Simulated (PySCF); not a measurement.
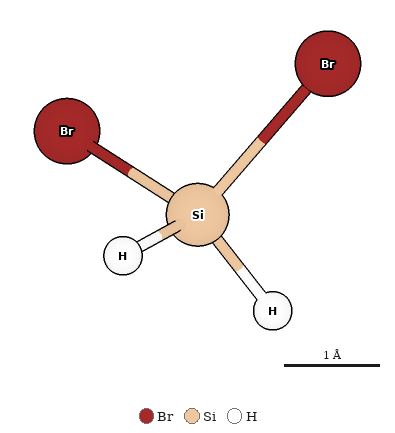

Figure 1. The structure as given in the input (ball-and-stick view, seen at a tilt).

NMR shielding calculation, with input and output: SiH2Br2

SiH2Br2 (dibromosilane), SMILES Br[SiH2]Br, computed with GIAO HSE06/pcSseg-1 NMR shielding, non-relativistic, gas phase (PySCF 2.14.0).

The run did not end well. The geometry comes from this level: GFN2-xTB.

Input file
```
{"job": {"kind": "nmr", "xc": "HSE06", "basis": "pcSseg-1", "pop": true, "scf": {"diis": false, "max_cycle": 85}}, "charge": 0, "multiplicity": 1}
Br    -1.765479     1.112871    -0.061939
Si    -0.002066    -0.215088     0.009988
Br     1.807227     1.048439    -0.075258
H     -0.009715    -0.898591     1.284456
H     -0.021345    -1.044779    -1.174432
```

The first line tells a small driver script what to run in PySCF; the rest is the geometry in Å.

Machine: 1 CPU thread, shared host.

Run as:
```bash
OMP_NUM_THREADS=1 python <driver script> task.json out
```

What the program printed
```
final grid: 48824 points
cycle   1  E = -5437.7591673880  dE = -2.222e+00  |g| = 9.827e-01  |ddm| = 2.353e+00
cycle   2  E = -5437.7658594134  dE = -6.692e-03  |g| = 4.852e-01  |ddm| = 5.690e-01
cycle   3  E = -5437.7595794650  dE =  6.280e-03  |g| = 3.899e-01  |ddm| = 6.324e-01
cycle   4  E = -5437.7364909613  dE =  2.309e-02  |g| = 4.242e-01  |ddm| = 8.096e-01
cycle   5  E = -5437.6978736667  dE =  3.862e-02  |g| = 5.229e-01  |ddm| = 1.074e+00
cycle   6  E = -5437.5802073472  dE =  1.177e-01  |g| = 8.164e-01  |ddm| = 1.594e+00
cycle   7  E = -5437.4330476689  dE =  1.472e-01  |g| = 1.067e+00  |ddm| = 2.151e+00
cycle   8  E = -5436.7779226146  dE =  6.551e-01  |g| = 1.883e+00  |ddm| = 3.420e+00
cycle   9  E = -5436.3254537081  dE =  4.525e-01  |g| = 2.229e+00  |ddm| = 4.366e+00
cycle  10  E = -5432.1686473616  dE =  4.157e+00  |g| = 4.508e+00  |ddm| = 7.216e+00
[... 65 cycles left out ...]
cycle  76  E = -4784.0226138277  dE = -7.022e+01  |g| = 4.190e+01  |ddm| = 7.418e+01
cycle  77  E = -4713.7988896356  dE =  7.022e+01  |g| = 4.488e+01  |ddm| = 7.418e+01
cycle  78  E = -4784.0226138277  dE = -7.022e+01  |g| = 4.190e+01  |ddm| = 7.418e+01
cycle  79  E = -4713.7988896356  dE =  7.022e+01  |g| = 4.488e+01  |ddm| = 7.418e+01
cycle  80  E = -4784.0226138277  dE = -7.022e+01  |g| = 4.190e+01  |ddm| = 7.418e+01
cycle  81  E = -4713.7988896356  dE =  7.022e+01  |g| = 4.488e+01  |ddm| = 7.418e+01
cycle  82  E = -4784.0226138277  dE = -7.022e+01  |g| = 4.190e+01  |ddm| = 7.418e+01
cycle  83  E = -4713.7988896355  dE =  7.022e+01  |g| = 4.488e+01  |ddm| = 7.418e+01
cycle  84  E = -4784.0226138277  dE = -7.022e+01  |g| = 4.190e+01  |ddm| = 7.418e+01
cycle  85  E = -4713.7988896355  dE =  7.022e+01  |g| = 4.488e+01  |ddm| = 7.418e+01
SCF not converged, last energy = -4713.7988896355
```

Outcome

| quantity | value |
| --- | --- |
| outcome | not converged |
| total energy | −4713.798890 hartree |
| HOMO | −94.84 eV |
| LUMO | −93.20 eV |
| dipole moment | 529.65 D |
| wall time | 49 s |
| peak memory | 0.44 GiB |

What went wrong

Some settings of this run were drawn to be unusual or wrong. The run did not converge. At least one of its steps failed, so the values that rest on that step are not results. Spin–orbit coupling is left out, which matters for the heavy atoms.

Hardware: one thread of Arm Neoverse V2. The machine was shared with other jobs.
